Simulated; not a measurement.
# Molecular dynamics, with input and output: BN2H7O (part 1 of 3)

- system: BN2H7O
- method: RKS B3LYP/6-31G*

It belongs to a series of runs on one base structure; here: dynamics from the highest image of the converged band. Figures and captions count atoms from 1; the log counts them from 0 in places.

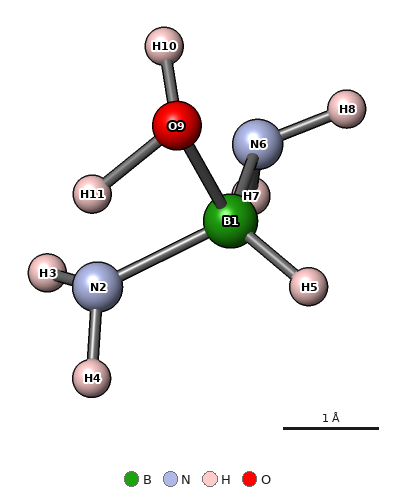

The input geometry (ball-and-stick view, seen at a tilt; atoms are numbered from 1 in the order of the input). Bond lengths as drawn: B–H 1.21 Å, B–N 1.50 to 1.58 Å, B–O 1.64 Å, H–N 1.02 Å and H–O 0.98 to 1.20 Å.

The input:
```yaml
crystal:
  periodic: [false, false, false]
  atoms:
    - { symbol: B, position_ang: [-0.189376, 0.361116, 0.145818] }
    - { symbol: "N", position_ang: [-0.16346, 0.046077, 1.694665] }
    - { symbol: H, position_ang: [-0.98825, -0.409178, 2.080281] }
    - { symbol: H, position_ang: [0.680645, -0.368436, 2.078357] }
    - { symbol: H, position_ang: [0.882141, 0.175884, -0.378986] }
    - { symbol: "N", position_ang: [-1.482496, -0.048923, -0.483801] }
    - { symbol: H, position_ang: [-1.694986, -1.030962, -0.320795] }
    - { symbol: H, position_ang: [-1.466667, 0.065228, -1.495304] }
    - { symbol: O, position_ang: [-0.284144, 1.960135, 0.473644] }
    - { symbol: H, position_ang: [-1.217654, 2.185278, 0.301036] }
    - { symbol: H, position_ang: [-0.248456, 1.380782, 1.523887] }
basis:
  gaussian: { orbitals: "6-31G*" }
hamiltonian:
  xc: b3lyp
md:
  timestep: 0.5
  n_steps: 200
  ensemble: nve
  temperature: 300.0
  initial_velocities: maxwell_boltzmann
  seed: 4373
```

Machine: 1 thread of AMD EPYC (Zen 5), 32 GiB of memory available, shared host.

Launched with:
```bash
dft run input.yaml --threads 1 --pin off --max-ram 2048MiB --backend cpu --events-out ev --progress --plain --runs-dir out
```

The program's output:
```
Engine: dft, x86_64-unknown-linux-gnu
Functional definition: B3LYP
  parameter a0 = 0.2
  parameter ax = 0.72
  parameter ac = 0.81
  exchange = (1 - a0 - ax)*slater_x + ax*b88_x + a0*exact_x
  correlation = (1 - ac)*vwn_rpa_c + ac*lyp_c
862 factors; integrals over basis functions are off by at most 7.2e-4 eV
mean field evaluation 1: about -5807.8342 eV, gradient 7.5e1 eV
mean field evaluation 2: about -5798.6585 eV, gradient 9.9e1 eV
mean field evaluation 4: about -5818.2781 eV, gradient 3.1e0 eV
mean field evaluation 8: about -5818.3095 eV, gradient 3.8e-2 eV
mean field -5818.30947467 eV, -213.8189294024 hartree, gradient 4.0e-5 eV, S^2 0.000000; 0 other end points of the search recorded, 0 dependent functions left out
the calculation of the forces begins
reference -5818.30966329 eV, -213.8189363341 hartree; 17, 17 occupied and 57, 57 virtual orbitals, 862 factors
md step     0: t =     0.00 fs  T =   300.0 K  F+E_penalty+E_count = -5818.30947467 eV  E_kin = 0.349002 eV  conserved = -5817.96047268 eV  (24 SCF iters)
these checks for a lower state are left out or cut short: starts, cluster_reference, orbital_swaps, neighbouring_geometries, increment
862 factors; integrals over basis functions are off by at most 7.2e-4 eV
mean field evaluation 16: about -5818.2822 eV, gradient 4.5e-3 eV
mean field -5818.29505004 eV, -213.8183993069 hartree, gradient 6.7e-5 eV, S^2 0.000000; 0 other end points of the search recorded, 0 dependent functions left out
the calculation of the forces begins
reference -5818.29523790 eV, -213.8184062106 hartree; 17, 17 occupied and 57, 57 virtual orbitals, 862 factors
md step     1: t =     0.50 fs  T =   287.9 K  F+E_penalty+E_count = -5818.29505004 eV  E_kin = 0.334897 eV  conserved = -5817.96015276 eV  (24 SCF iters)
[... from here on the SCF iterations and repeated set-up lines of each step are left out, up to the last step ...]
md step     2: t =     1.00 fs  T =   256.3 K  F+E_penalty+E_count = -5818.25759178 eV  E_kin = 0.298204 eV  conserved = -5817.95938796 eV  (26 SCF iters)
md step     3: t =     1.50 fs  T =   215.4 K  F+E_penalty+E_count = -5818.20903103 eV  E_kin = 0.250564 eV  conserved = -5817.95846707 eV  (25 SCF iters)
md step     4: t =     2.00 fs  T =   177.2 K  F+E_penalty+E_count = -5818.16384219 eV  E_kin = 0.206152 eV  conserved = -5817.95769064 eV  (25 SCF iters)
md step     5: t =     2.50 fs  T =   152.1 K  F+E_penalty+E_count = -5818.13425633 eV  E_kin = 0.176960 eV  conserved = -5817.95729662 eV  (25 SCF iters)
md step     6: t =     3.00 fs  T =   145.3 K  F+E_penalty+E_count = -5818.12647158 eV  E_kin = 0.169068 eV  conserved = -5817.95740386 eV  (25 SCF iters)
md step     7: t =     3.50 fs  T =   155.4 K  F+E_penalty+E_count = -5818.13879319 eV  E_kin = 0.180818 eV  conserved = -5817.95797548 eV  (26 SCF iters)
md step     8: t =     4.00 fs  T =   174.9 K  F+E_penalty+E_count = -5818.16226740 eV  E_kin = 0.203450 eV  conserved = -5817.95881703 eV  (26 SCF iters)
md step     9: t =     4.50 fs  T =   192.7 K  F+E_penalty+E_count = -5818.18379898 eV  E_kin = 0.224178 eV  conserved = -5817.95962071 eV  (25 SCF iters)
md step    10: t =     5.00 fs  T =   198.5 K  F+E_penalty+E_count = -5818.19101320 eV  E_kin = 0.230958 eV  conserved = -5817.96005564 eV  (26 SCF iters)
md step    11: t =     5.50 fs  T =   187.0 K  F+E_penalty+E_count = -5818.17738610 eV  E_kin = 0.217487 eV  conserved = -5817.95989949 eV  (25 SCF iters)
md step    12: t =     6.00 fs  T =   160.2 K  F+E_penalty+E_count = -5818.14556240 eV  E_kin = 0.186384 eV  conserved = -5817.95917879 eV  (26 SCF iters)
md step    13: t =     6.50 fs  T =   127.7 K  F+E_penalty+E_count = -5818.10676052 eV  E_kin = 0.148532 eV  conserved = -5817.95822856 eV  (26 SCF iters)
md step    14: t =     7.00 fs  T =   101.4 K  F+E_penalty+E_count = -5818.07553799 eV  E_kin = 0.117982 eV  conserved = -5817.95755577 eV  (25 SCF iters)
md step    15: t =     7.50 fs  T =    89.9 K  F+E_penalty+E_count = -5818.06211203 eV  E_kin = 0.104587 eV  conserved = -5817.95752553 eV  (25 SCF iters)
md step    16: t =     8.00 fs  T =    93.5 K  F+E_penalty+E_count = -5818.06690789 eV  E_kin = 0.108807 eV  conserved = -5817.95810054 eV  (25 SCF iters)
md step    17: t =     8.50 fs  T =   105.1 K  F+E_penalty+E_count = -5818.08109363 eV  E_kin = 0.122211 eV  conserved = -5817.95888235 eV  (25 SCF iters)
md step    18: t =     9.00 fs  T =   114.4 K  F+E_penalty+E_count = -5818.09251627 eV  E_kin = 0.133105 eV  conserved = -5817.95941097 eV  (25 SCF iters)
md step    19: t =     9.50 fs  T =   114.5 K  F+E_penalty+E_count = -5818.09269517 eV  E_kin = 0.133250 eV  conserved = -5817.95944565 eV  (25 SCF iters)
md step    20: t =    10.00 fs  T =   104.5 K  F+E_penalty+E_count = -5818.08066102 eV  E_kin = 0.121625 eV  conserved = -5817.95903631 eV  (25 SCF iters)
md step    21: t =    10.50 fs  T =    89.4 K  F+E_penalty+E_count = -5818.06238848 eV  E_kin = 0.103966 eV  conserved = -5817.95842224 eV  (24 SCF iters)
md step    22: t =    11.00 fs  T =    76.8 K  F+E_penalty+E_count = -5818.04721299 eV  E_kin = 0.089329 eV  conserved = -5817.95788365 eV  (25 SCF iters)
md step    23: t =    11.50 fs  T =    73.8 K  F+E_penalty+E_count = -5818.04347082 eV  E_kin = 0.085839 eV  conserved = -5817.95763173 eV  (24 SCF iters)
md step    24: t =    12.00 fs  T =    83.7 K  F+E_penalty+E_count = -5818.05513035 eV  E_kin = 0.097374 eV  conserved = -5817.95775601 eV  (24 SCF iters)
md step    25: t =    12.50 fs  T =   105.0 K  F+E_penalty+E_count = -5818.08031727 eV  E_kin = 0.122098 eV  conserved = -5817.95821898 eV  (25 SCF iters)
md step    26: t =    13.00 fs  T =   131.5 K  F+E_penalty+E_count = -5818.11188144 eV  E_kin = 0.153004 eV  conserved = -5817.95887699 eV  (25 SCF iters)
md step    27: t =    13.50 fs  T =   154.9 K  F+E_penalty+E_count = -5818.13968995 eV  E_kin = 0.180177 eV  conserved = -5817.95951343 eV  (26 SCF iters)
md step    28: t =    14.00 fs  T =   166.9 K  F+E_penalty+E_count = -5818.15409771 eV  E_kin = 0.194216 eV  conserved = -5817.95988140 eV  (26 SCF iters)
md step    29: t =    14.50 fs  T =   163.4 K  F+E_penalty+E_count = -5818.14982774 eV  E_kin = 0.190050 eV  conserved = -5817.95977737 eV  (25 SCF iters)
md step    30: t =    15.00 fs  T =   146.0 K  F+E_penalty+E_count = -5818.12904967 eV  E_kin = 0.169902 eV  conserved = -5817.95914784 eV  (26 SCF iters)
md step    31: t =    15.50 fs  T =   123.6 K  F+E_penalty+E_count = -5818.10200404 eV  E_kin = 0.143816 eV  conserved = -5817.95818775 eV  (26 SCF iters)
md step    32: t =    16.00 fs  T =   108.7 K  F+E_penalty+E_count = -5818.08379624 eV  E_kin = 0.126469 eV  conserved = -5817.95732712 eV  (25 SCF iters)
md step    33: t =    16.50 fs  T =   112.4 K  F+E_penalty+E_count = -5818.08773735 eV  E_kin = 0.130705 eV  conserved = -5817.95703222 eV  (25 SCF iters)
md step    34: t =    17.00 fs  T =   138.2 K  F+E_penalty+E_count = -5818.11831871 eV  E_kin = 0.160816 eV  conserved = -5817.95750274 eV  (26 SCF iters)
md step    35: t =    17.50 fs  T =   180.3 K  F+E_penalty+E_count = -5818.16827136 eV  E_kin = 0.209762 eV  conserved = -5817.95850954 eV  (26 SCF iters)
md step    36: t =    18.00 fs  T =   225.6 K  F+E_penalty+E_count = -5818.22202368 eV  E_kin = 0.262483 eV  conserved = -5817.95954052 eV  (25 SCF iters)
md step    37: t =    18.50 fs  T =   260.7 K  F+E_penalty+E_count = -5818.26342846 eV  E_kin = 0.303299 eV  conserved = -5817.96012944 eV  (25 SCF iters)
md step    38: t =    19.00 fs  T =   277.5 K  F+E_penalty+E_count = -5818.28292648 eV  E_kin = 0.322830 eV  conserved = -5817.96009684 eV  (24 SCF iters)
md step    39: t =    19.50 fs  T =   275.9 K  F+E_penalty+E_count = -5818.28049338 eV  E_kin = 0.320928 eV  conserved = -5817.95956569 eV  (25 SCF iters)
md step    40: t =    20.00 fs  T =   262.3 K  F+E_penalty+E_count = -5818.26395831 eV  E_kin = 0.305134 eV  conserved = -5817.95882396 eV  (25 SCF iters)
md step    41: t =    20.50 fs  T =   246.3 K  F+E_penalty+E_count = -5818.24465107 eV  E_kin = 0.286486 eV  conserved = -5817.95816548 eV  (25 SCF iters)
md step    42: t =    21.00 fs  T =   236.4 K  F+E_penalty+E_count = -5818.23280894 eV  E_kin = 0.275022 eV  conserved = -5817.95778689 eV  (25 SCF iters)
md step    43: t =    21.50 fs  T =   237.8 K  F+E_penalty+E_count = -5818.23440477 eV  E_kin = 0.276649 eV  conserved = -5817.95775605 eV  (25 SCF iters)
md step    44: t =    22.00 fs  T =   251.0 K  F+E_penalty+E_count = -5818.24997848 eV  E_kin = 0.291949 eV  conserved = -5817.95802958 eV  (25 SCF iters)
md step    45: t =    22.50 fs  T =   272.3 K  F+E_penalty+E_count = -5818.27526284 eV  E_kin = 0.316773 eV  conserved = -5817.95848942 eV  (24 SCF iters)
md step    46: t =    23.00 fs  T =   295.8 K  F+E_penalty+E_count = -5818.30307200 eV  E_kin = 0.344099 eV  conserved = -5817.95897257 eV  (24 SCF iters)
md step    47: t =    23.50 fs  T =   315.2 K  F+E_penalty+E_count = -5818.32593043 eV  E_kin = 0.366628 eV  conserved = -5817.95930214 eV  (25 SCF iters)
md step    48: t =    24.00 fs  T =   326.3 K  F+E_penalty+E_count = -5818.33888135 eV  E_kin = 0.379546 eV  conserved = -5817.95933582 eV  (24 SCF iters)
md step    49: t =    24.50 fs  T =   328.9 K  F+E_penalty+E_count = -5818.34165881 eV  E_kin = 0.382621 eV  conserved = -5817.95903769 eV  (24 SCF iters)
md step    50: t =    25.00 fs  T =   327.1 K  F+E_penalty+E_count = -5818.33911744 eV  E_kin = 0.380576 eV  conserved = -5817.95854124 eV  (24 SCF iters)
md step    51: t =    25.50 fs  T =   327.4 K  F+E_penalty+E_count = -5818.33904801 eV  E_kin = 0.380915 eV  conserved = -5817.95813262 eV  (24 SCF iters)
md step    52: t =    26.00 fs  T =   335.0 K  F+E_penalty+E_count = -5818.34777298 eV  E_kin = 0.389673 eV  conserved = -5817.95810033 eV  (24 SCF iters)
md step    53: t =    26.50 fs  T =   350.1 K  F+E_penalty+E_count = -5818.36584486 eV  E_kin = 0.407327 eV  conserved = -5817.95851834 eV  (25 SCF iters)
md step    54: t =    27.00 fs  T =   367.8 K  F+E_penalty+E_count = -5818.38701278 eV  E_kin = 0.427861 eV  conserved = -5817.95915143 eV  (24 SCF iters)
md step    55: t =    27.50 fs  T =   380.1 K  F+E_penalty+E_count = -5818.40175782 eV  E_kin = 0.442154 eV  conserved = -5817.95960400 eV  (25 SCF iters)
md step    56: t =    28.00 fs  T =   381.3 K  F+E_penalty+E_count = -5818.40320327 eV  E_kin = 0.443608 eV  conserved = -5817.95959483 eV  (24 SCF iters)
md step    57: t =    28.50 fs  T =   371.6 K  F+E_penalty+E_count = -5818.39138086 eV  E_kin = 0.432253 eV  conserved = -5817.95912744 eV  (25 SCF iters)
md step    58: t =    29.00 fs  T =   356.6 K  F+E_penalty+E_count = -5818.37328378 eV  E_kin = 0.414832 eV  conserved = -5817.95845183 eV  (25 SCF iters)
md step    59: t =    29.50 fs  T =   344.9 K  F+E_penalty+E_count = -5818.35917326 eV  E_kin = 0.401283 eV  conserved = -5817.95789015 eV  (24 SCF iters)
md step    60: t =    30.00 fs  T =   343.9 K  F+E_penalty+E_count = -5818.35768820 eV  E_kin = 0.400025 eV  conserved = -5817.95766312 eV  (25 SCF iters)
md step    61: t =    30.50 fs  T =   356.4 K  F+E_penalty+E_count = -5818.37238725 eV  E_kin = 0.414575 eV  conserved = -5817.95781268 eV  (26 SCF iters)
md step    62: t =    31.00 fs  T =   380.6 K  F+E_penalty+E_count = -5818.40096428 eV  E_kin = 0.442729 eV  conserved = -5817.95823531 eV  (25 SCF iters)
md step    63: t =    31.50 fs  T =   410.9 K  F+E_penalty+E_count = -5818.43674821 eV  E_kin = 0.477983 eV  conserved = -5817.95876497 eV  (25 SCF iters)
md step    64: t =    32.00 fs  T =   440.1 K  F+E_penalty+E_count = -5818.47127454 eV  E_kin = 0.512031 eV  conserved = -5817.95924336 eV  (25 SCF iters)
md step    65: t =    32.50 fs  T =   461.9 K  F+E_penalty+E_count = -5818.49685047 eV  E_kin = 0.537303 eV  conserved = -5817.95954718 eV  (25 SCF iters)
md step    66: t =    33.00 fs  T =   471.9 K  F+E_penalty+E_count = -5818.50860740 eV  E_kin = 0.549016 eV  conserved = -5817.95959160 eV  (24 SCF iters)
md step    67: t =    33.50 fs  T =   469.8 K  F+E_penalty+E_count = -5818.50590166 eV  E_kin = 0.546564 eV  conserved = -5817.95933720 eV  (24 SCF iters)
md step    68: t =    34.00 fs  T =   459.1 K  F+E_penalty+E_count = -5818.49289134 eV  E_kin = 0.534071 eV  conserved = -5817.95881995 eV  (25 SCF iters)
md step    69: t =    34.50 fs  T =   446.7 K  F+E_penalty+E_count = -5818.47783742 eV  E_kin = 0.519649 eV  conserved = -5817.95818881 eV  (25 SCF iters)
md step    70: t =    35.00 fs  T =   440.9 K  F+E_penalty+E_count = -5818.47063754 eV  E_kin = 0.512939 eV  conserved = -5817.95769848 eV  (25 SCF iters)
md step    71: t =    35.50 fs  T =   448.1 K  F+E_penalty+E_count = -5818.47886151 eV  E_kin = 0.521266 eV  conserved = -5817.95759557 eV  (24 SCF iters)
md step    72: t =    36.00 fs  T =   469.4 K  F+E_penalty+E_count = -5818.50406115 eV  E_kin = 0.546116 eV  conserved = -5817.95794475 eV  (25 SCF iters)
md step    73: t =    36.50 fs  T =   500.6 K  F+E_penalty+E_count = -5818.54086764 eV  E_kin = 0.582312 eV  conserved = -5817.95855604 eV  (24 SCF iters)
md step    74: t =    37.00 fs  T =   533.6 K  F+E_penalty+E_count = -5818.57986700 eV  E_kin = 0.620758 eV  conserved = -5817.95910901 eV  (24 SCF iters)
md step    75: t =    37.50 fs  T =   561.4 K  F+E_penalty+E_count = -5818.61242467 eV  E_kin = 0.653055 eV  conserved = -5817.95936935 eV  (24 SCF iters)
md step    76: t =    38.00 fs  T =   580.2 K  F+E_penalty+E_count = -5818.63429502 eV  E_kin = 0.674985 eV  conserved = -5817.95931014 eV  (24 SCF iters)
md step    77: t =    38.50 fs  T =   590.6 K  F+E_penalty+E_count = -5818.64616877 eV  E_kin = 0.687099 eV  conserved = -5817.95906960 eV  (26 SCF iters)
md step    78: t =    39.00 fs  T =   595.6 K  F+E_penalty+E_count = -5818.65169176 eV  E_kin = 0.692872 eV  conserved = -5817.95881941 eV  (25 SCF iters)
md step    79: t =    39.50 fs  T =   598.5 K  F+E_penalty+E_count = -5818.65486597 eV  E_kin = 0.696208 eV  conserved = -5817.95865780 eV  (25 SCF iters)
md step    80: t =    40.00 fs  T =   601.6 K  F+E_penalty+E_count = -5818.65846110 eV  E_kin = 0.699875 eV  conserved = -5817.95858611 eV  (25 SCF iters)
md step    81: t =    40.50 fs  T =   606.3 K  F+E_penalty+E_count = -5818.66385446 eV  E_kin = 0.705298 eV  conserved = -5817.95855667 eV  (25 SCF iters)
md step    82: t =    41.00 fs  T =   613.0 K  F+E_penalty+E_count = -5818.67165448 eV  E_kin = 0.713119 eV  conserved = -5817.95853564 eV  (24 SCF iters)
md step    83: t =    41.50 fs  T =   622.0 K  F+E_penalty+E_count = -5818.68218795 eV  E_kin = 0.723653 eV  conserved = -5817.95853527 eV  (25 SCF iters)
md step    84: t =    42.00 fs  T =   633.3 K  F+E_penalty+E_count = -5818.69537282 eV  E_kin = 0.736780 eV  conserved = -5817.95859286 eV  (25 SCF iters)
md step    85: t =    42.50 fs  T =   646.0 K  F+E_penalty+E_count = -5818.71025659 eV  E_kin = 0.751541 eV  conserved = -5817.95871532 eV  (24 SCF iters)
md step    86: t =    43.00 fs  T =   658.6 K  F+E_penalty+E_count = -5818.72500732 eV  E_kin = 0.766171 eV  conserved = -5817.95883643 eV  (24 SCF iters)
md step    87: t =    43.50 fs  T =   669.7 K  F+E_penalty+E_count = -5818.73790509 eV  E_kin = 0.779054 eV  conserved = -5817.95885159 eV  (24 SCF iters)
md step    88: t =    44.00 fs  T =   679.1 K  F+E_penalty+E_count = -5818.74879592 eV  E_kin = 0.790071 eV  conserved = -5817.95872454 eV  (24 SCF iters)
md step    89: t =    44.50 fs  T =   688.5 K  F+E_penalty+E_count = -5818.75950450 eV  E_kin = 0.800943 eV  conserved = -5817.95856147 eV  (24 SCF iters)
md step    90: t =    45.00 fs  T =   699.4 K  F+E_penalty+E_count = -5818.77223840 eV  E_kin = 0.813698 eV  conserved = -5817.95854079 eV  (24 SCF iters)
md step    91: t =    45.50 fs  T =   712.0 K  F+E_penalty+E_count = -5818.78705245 eV  E_kin = 0.828314 eV  conserved = -5817.95873810 eV  (24 SCF iters)
md step    92: t =    46.00 fs  T =   723.6 K  F+E_penalty+E_count = -5818.80083860 eV  E_kin = 0.841806 eV  conserved = -5817.95903288 eV  (24 SCF iters)
md step    93: t =    46.50 fs  T =   730.6 K  F+E_penalty+E_count = -5818.80912961 eV  E_kin = 0.849925 eV  conserved = -5817.95920437 eV  (24 SCF iters)
md step    94: t =    47.00 fs  T =   730.8 K  F+E_penalty+E_count = -5818.80934109 eV  E_kin = 0.850225 eV  conserved = -5817.95911590 eV  (24 SCF iters)
md step    95: t =    47.50 fs  T =   725.5 K  F+E_penalty+E_count = -5818.80281360 eV  E_kin = 0.844007 eV  conserved = -5817.95880647 eV  (25 SCF iters)
md step    96: t =    48.00 fs  T =   718.5 K  F+E_penalty+E_count = -5818.79428245 eV  E_kin = 0.835849 eV  conserved = -5817.95843318 eV  (24 SCF iters)
md step    97: t =    48.50 fs  T =   714.7 K  F+E_penalty+E_count = -5818.78955447 eV  E_kin = 0.831406 eV  conserved = -5817.95814821 eV  (24 SCF iters)
md step    98: t =    49.00 fs  T =   717.9 K  F+E_penalty+E_count = -5818.79317080 eV  E_kin = 0.835148 eV  conserved = -5817.95802262 eV  (24 SCF iters)
md step    99: t =    49.50 fs  T =   729.9 K  F+E_penalty+E_count = -5818.80722448 eV  E_kin = 0.849172 eV  conserved = -5817.95805296 eV  (24 SCF iters)
md step   100: t =    50.00 fs  T =   750.5 K  F+E_penalty+E_count = -5818.83130999 eV  E_kin = 0.873100 eV  conserved = -5817.95821032 eV  (26 SCF iters)
md step   101: t =    50.50 fs  T =   777.5 K  F+E_penalty+E_count = -5818.86292497 eV  E_kin = 0.904449 eV  conserved = -5817.95847621 eV  (25 SCF iters)
md step   102: t =    51.00 fs  T =   807.1 K  F+E_penalty+E_count = -5818.89780681 eV  E_kin = 0.938972 eV  conserved = -5817.95883459 eV  (25 SCF iters)
md step   103: t =    51.50 fs  T =   834.7 K  F+E_penalty+E_count = -5818.93029928 eV  E_kin = 0.971069 eV  conserved = -5817.95923002 eV  (25 SCF iters)
md step   104: t =    52.00 fs  T =   855.1 K  F+E_penalty+E_count = -5818.95433553 eV  E_kin = 0.994804 eV  conserved = -5817.95953195 eV  (25 SCF iters)
md step   105: t =    52.50 fs  T =   864.7 K  F+E_penalty+E_count = -5818.96548939 eV  E_kin = 1.005924 eV  conserved = -5817.95956511 eV  (24 SCF iters)
md step   106: t =    53.00 fs  T =   863.3 K  F+E_penalty+E_count = -5818.96356443 eV  E_kin = 1.004338 eV  conserved = -5817.95922602 eV  (25 SCF iters)
md step   107: t =    53.50 fs  T =   855.6 K  F+E_penalty+E_count = -5818.95398853 eV  E_kin = 0.995377 eV  conserved = -5817.95861131 eV  (24 SCF iters)
```

Time and hardware: the B3LYP/6-31G* dynamics run behind this (11 atoms in its input) took 4.6 min (wall time) on one thread of AMD EPYC 9R45 (Zen 5). The machine was shared, and the program was a development build.
